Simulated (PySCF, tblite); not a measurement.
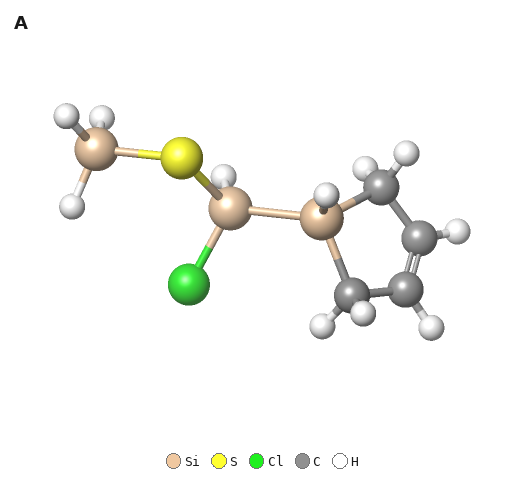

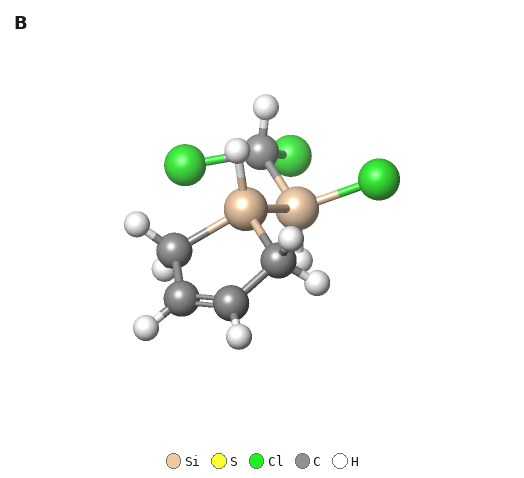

Two related species, optimised with GFN2-xTB; properties computed with PySCF 2.14.0. Both: charge 0, singlet.

What are A and B?

Answer. A is C4H11ClSSi3 ([SiH3]S[Si@H](Cl)[SiH]1CC=CC1), B is C5H9Cl3Si2 (ClC(Cl)[Si@@H](Cl)[SiH]1CC=CC1).

Compare them. With PBE0/pcSseg-1: dipole moment (D), HOMO–LUMO gap (eV), HOMO energy (Kohn–Sham orbital) (eV).

```json
{"quantity": "dipole moment (D)", "A": "1.19", "B": "2.38"}
{"quantity": "HOMO–LUMO gap (eV)", "A": "6.42", "B": "6.43"}
{"quantity": "HOMO energy (Kohn–Sham orbital) (eV)", "A": "−7.25", "B": "−7.31"}
```

Each is one conformer, and GFN2-xTB frequency runs at these geometries show minima.

The geometry is semi-empirical. Around Si such bond lengths and angles can be off by a tenth of an ångström or more and by several degrees, and values that hang on the shape move with them.
